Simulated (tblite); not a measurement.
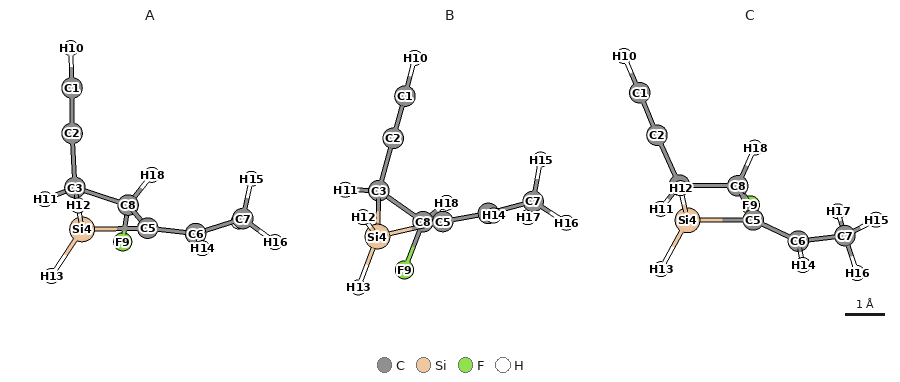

3 geometries from one relaxation of C₇H₉FSi, in shuffled order. Style: ball-and-stick. Shown face on.

These are results of GFN2-xTB geometry optimisation, gas phase in tblite, not measurements. 

Order the frames from highest to lowest energy.

B, A, C. They are steps 0, 65, 164, at +116.5 kJ/mol, +10.4 kJ/mol relative to the last. The largest move after the best rigid fit is that of H10, 2.58 Å. By element the largest moves are H 2.58 Å, F 2.15 Å, C 1.85 Å, Si 0.63 Å. Near-neighbour distances that change, for instance: Si4–F9 2.522 → 3.595 Å, C3–Si4 1.846 → 1.937 Å, Si4–C5 1.835 → 1.887 Å, C2–C3 1.484 → 1.434 Å. Bond angles that change, for instance: C3–C8–C5 86.1° → 99.1°, F9–C8–H18 116.5° → 106.1°, C3–Si4–C5 67.7° → 75.0°. Among other motions, torsion angles change about C3–C8 by about 60°, C5–C8 by about 60°, Si4–C5 by about 50°. Over 164 geometry steps the energy falls by 116.5 kJ/mol. The run took 1.4 s on 1 thread of Arm Neoverse V1 (shared host).
